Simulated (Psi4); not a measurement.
**C2HClF (SMILES [CH]=C(F)Cl): UCCSD(T)/def2-SVP (density fitting with cc-pvqz-jkfit, sweep point 5)**

Aim: the electronic atomisation energy of C2HClF at UCCSD(T)/def2-SVP (density fitting with cc-pvqz-jkfit, sweep point 5), from 5 runs. The job is set up through a Python script.

Program for the calculation: Psi4 1.11.

## Step 1: The system as given

C2HClF: 5 atoms, total charge 0, spin state doublet. SMILES: `[CH]=C(F)Cl`. The shape is that of a GFN2-xTB optimisation.

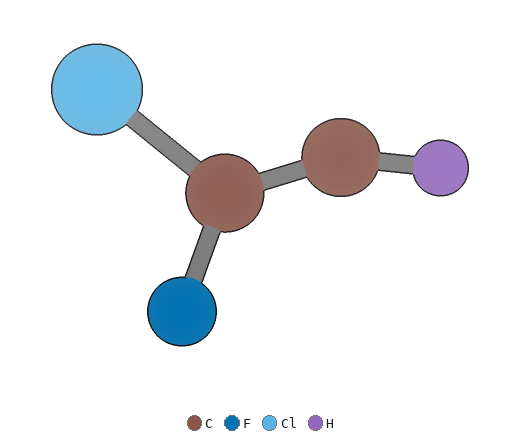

Viewed from a chosen angle; carbon brown, fluorine blue, chlorine blue, hydrogen purple.

## Step 2: A single-point energy at UCCSD(T)/def2-SVP (density fitting with cc-pvqz-jkfit, sweep point 5) (run 1)

Contents of run.py:

```python
import psi4

psi4.set_memory('1600 MB')
psi4.set_num_threads(1)
psi4.core.set_output_file('psi4.out', False)

mol = psi4.geometry("""
0 2
C      0.751550     0.212510     0.500250
C     -0.283090    -0.090670    -0.190290
F     -1.269540     0.744780    -0.586760
Cl    -0.603770    -1.709150    -0.760330
H      1.404850     0.842530     1.037140
units angstrom
symmetry c1
""")

options = {'reference': 'uhf', 'puream': True, 'scf_type': 'df', 'num_frozen_docc': 8, 'df_basis_scf': 'cc-pvqz-jkfit', 'maxiter': 150}
psi4.set_options(options)

e, wfn = psi4.energy("ccsd(t)/def2-SVP", return_wfn=True)
print('E =', round(e, 9))
```

Run with:

```console
$ python run.py
```

psi4.out:

```text
=> Loading Basis Set <=

    Name: DEF2-SVP
    Role: ORBITAL
    Keyword: BASIS

         ---------------------------------------------------------
                                   SCF
                              UHF Reference
                        1 Threads,   1525 MiB Core
         ---------------------------------------------------------

  ==> Geometry <==

    Molecular point group: c1
    Full point group: C1

    Geometry (in Angstrom), charge = 0, multiplicity = 2:

[... 97 lines left out ...]
   @DF-UHF iter   3:  -634.84841064128216   -1.82720e-02   7.32702e-04 DIIS/ADIIS
[... 8 lines left out ...]
   @DF-UHF iter  12:  -634.85571907519113   -4.26455e-07   5.22642e-06 DIIS
[... 11 lines left out ...]
   @Spin Contamination Metric:   1.630261947E-01
[... 58 lines left out ...]
    Two-Electron Energy =                 379.0838590949578020
[... 161 lines left out ...]
	One-electron energy          =   -188.51537792711110
[... 119 lines left out ...]
    Opposite-spin MP2 correlation energy      =   -0.392585123493934
[... 9 lines left out ...]
      * CCSD total energy                     = -635.432040519468501
[... 10 lines left out ...]
    Nuclear Rep. energy (wfn)                =  139.407243681931760
    SCF energy          (wfn)                = -634.855719854607969
    Reference energy    (file100)            = -634.855709319692551
    CCSD energy         (file100)            =   -0.576331199775904
    Total CCSD energy   (file100)            = -635.432040519468501

    Number of ijk index combinations:
    Spin Case AAA:                                 220
    Spin Case BBB:                                 165
    Spin Case AAB:                                 726
    Spin Case ABB:                                 660
    AAA (T) energy                             =   -0.000447329852440
    BBB (T) energy                             =   -0.000351178670086
    AAB (T) energy                             =   -0.008199981877578
    ABB (T) energy                             =   -0.007414873249213
    (T) energy                                   =   -0.016413363649317
      * CCSD(T) total energy                     = -635.448453883117736
```

The script printed:

```text
E = -635.448453883
```

It took 21 s on 1 thread of Intel Xeon 6975P-C (Granite Rapids), shared host; peak memory 0.32 GiB.

## Step 3: The C atom, same level (run 2)

Contents of c.py:

```python
import psi4

psi4.set_memory('1600 MB')
psi4.set_num_threads(1)
psi4.set_output_file('output.dat', False)

molecule = psi4.geometry("""
0 3
C      0.000000     0.000000     0.000000
symmetry c1
""")

psi4.set_options({
    'basis': 'def2-SVP',
    'reference': 'uhf',
    'puream': True,
    'scf_type': 'df',
    'num_frozen_docc': 1,
    'df_basis_scf': 'cc-pvqz-jkfit',
    'maxiter': 150,
})

result, w = psi4.energy('ccsd(t)', return_wfn=True)
print('E =', round(result, 9))
```

Run the same way, it converges to -37.71540 Eh (log not shown).

## Step 4: The Cl atom (run 3)

Contents of job.py:

```python
import psi4

psi4.set_memory(1600000000)
psi4.set_num_threads(1)
psi4.set_output_file('output.dat', False)

geom = psi4.geometry("""
0 2
Cl     0.000000     0.000000     0.000000
symmetry c1
""")

psi4.set_options({
    'reference': 'uhf',
    'puream': True,
    'scf_type': 'df',
    'num_frozen_docc': 5,
    'df_basis_scf': 'cc-pvqz-jkfit',
    'maxiter': 150,
})

e, wfn = psi4.energy("ccsd(t)/def2-SVP", molecule=geom, return_wfn=True)
print('E =', round(e, 9))
```

Run the same way, it converges to -459.44598 Eh (log not shown).

Run 4 isn't shown in full; the table further down has it.

## Step 5: The H atom: the energy at UHF/def2-SVP (density fitting with cc-pvqz-jkfit, sweep point 5) (run 5)

Contents of calc.py:

```python
import psi4

psi4.set_memory('1600 MB')
psi4.set_num_threads(1)
psi4.set_output_file('psi4.out', False)

mol = psi4.geometry("""
0 2
H      0.000000     0.000000     0.000000
symmetry c1
""")

psi4.set_options({
    'reference': 'uhf',
    'puream': True,
    'scf_type': 'df',
    'df_basis_scf': 'cc-pvqz-jkfit',
    'maxiter': 150,
})

energy_value = psi4.energy('hf/def2-SVP')
print(f'total energy {energy_value:.8f} hartree = {energy_value * 27.211386:.5f} eV')
```

Run the same way, it converges to -0.49928 Eh (log not shown).

## Step 6: The series

| run | level | frozen core orbitals | partner | energy (Eh) | HOMO energy (eV) | LUMO energy (eV) | correlation energy (mEh) | wall time |
| --- | --- | --- | --- | --- | --- | --- | --- | --- |
| 1 | UCCSD(T)/def2-SVP (density fitting with cc-pvqz-jkfit, sweep point 5) | 8 | base | -635.448454 | -10.72 | 2.11 | -592.7 | 21 s |
| 2 | UCCSD(T)/def2-SVP (density fitting with cc-pvqz-jkfit, sweep point 5) | 1 | atoms | -37.715399 | -11.98 | 1.06 | -70.2 | 1.5 s |
| 3 | UCCSD(T)/def2-SVP (density fitting with cc-pvqz-jkfit, sweep point 5) | 5 | atoms | -459.445984 | -12.74 | -0.52 | -126.7 | 1.4 s |
| 4 | UCCSD(T)/def2-SVP (density fitting with cc-pvqz-jkfit, sweep point 5) | 1 | atoms | -99.434708 | -18.30 | 2.28 | -150.7 | 1.4 s |
| 5 | UHF/def2-SVP (density fitting with cc-pvqz-jkfit, sweep point 5) | 0 | atoms | -0.499278 | -13.59 | – | – | 0.9 s |

## Step 7: Results

Level: UCCSD(T)/def2-SVP (density fitting with cc-pvqz-jkfit, sweep point 5), 8 core orbitals frozen.

```
                                  quantity        value
                      H atom: total energy  -0.49928 Eh
                     H atom: dipole moment       0.00 D
H atom: HOMO energy (highest over α and β)    -13.59 eV
                              H atom: ⟨S²⟩        0.750
             electronic atomisation energy    17.352 eV
```

Taking the molecule apart into free atoms costs 17.35 eV (1674 kJ/mol), before zero-point energy and without spin-orbit coupling. Spin contamination: run 1 ⟨S²⟩ = 0.91. All runs together took 26 s, the longest 21 s.
